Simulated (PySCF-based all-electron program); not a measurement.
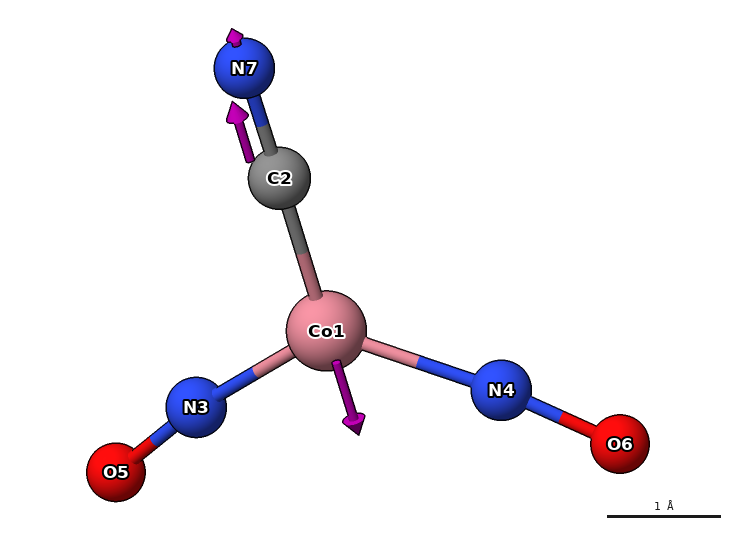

Arrows show the forces on the atoms, 0.1 Å of arrow for 1 eV/Å; forces under a tenth of the largest aren't drawn. The species is neutral and a spin singlet. Level of theory: PBE, all-electron, scalar-relativistic (Koelling-Harmon), large uncontracted Gaussian sets (PySCF-based all-electron program).

**On which atom is the force largest, and how large is it?**

On Co1: 7.82 eV/Å.

**Which bond do the forces act along most?**

Co1–C2, now 1.598 Å: the forces push its atoms apart, so a first step downhill lengthens it.

List the force components in the frame of the picture (x right, y up, z towards the viewer), in eV/Å.

| atom | Fx | Fy | Fz |
| --- | --- | --- | --- |
| Co1 | 2.05 | −6.60 | −3.64 |
| C2 | −1.64 | 5.36 | 2.90 |
| N3 | 0.52 | −0.41 | −0.01 |
| N4 | −0.28 | −0.45 | −0.38 |
| O5 | −0.08 | 0.28 | 0.14 |
| O6 | −0.08 | 0.28 | 0.13 |
| N7 | −0.49 | 1.54 | 0.87 |
